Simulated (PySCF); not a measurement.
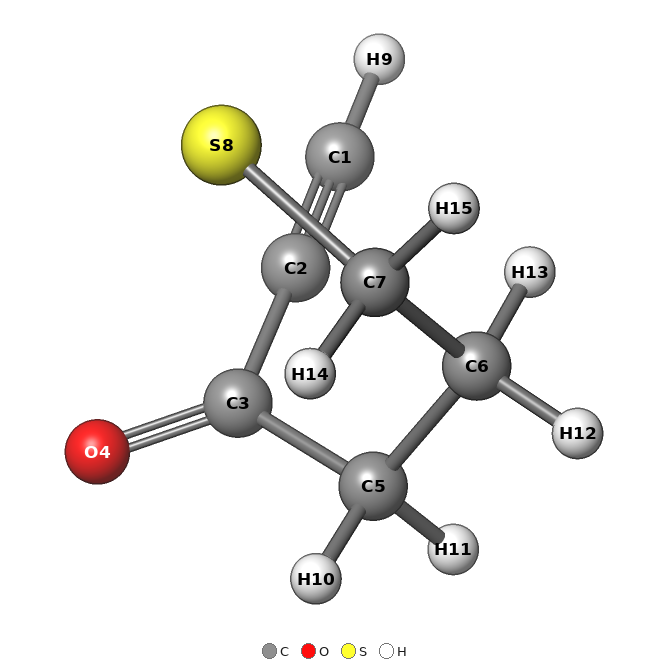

State: neutral, doublet. The computed structure is the end point of a GFN2-xTB optimisation. No frequency run is at hand to confirm it as a minimum. Properties computed with UKS B3LYP, pcH-1 on C H O S, non-relativistic (PySCF 2.14.0).

Give the isotropic hyperfine couplings (Fermi-contact term alone) of C1, C2, C3, O4, C5, C6, C7, S8, H9, H10, H11, H12, H13, H14, H15.

```
atom  isotope  a_iso (MHz)
  C1      13C          1.2
  C2      13C          3.0
  C3      13C         −0.2
  O4      17O         −0.2
  C5      13C         −0.8
  C6      13C         11.4
  C7      13C        −15.6
  S8      33S         15.5
  H9       1H         −1.0
 H10       1H          0.0
 H11       1H          0.8
 H12       1H          4.3
 H13       1H         −1.5
 H14       1H        100.5
 H15       1H         24.4
```

The run warned: orbitally degenerate or nearly so: second-order g, spin-orbit hyperfine and D do not apply.

Run time: the PySCF run behind this (15 atoms in its input) took 86 s of wall time on one thread of Arm Neoverse V2, with a peak memory of 0.96 GiB. The host was shared, so the time is rough.
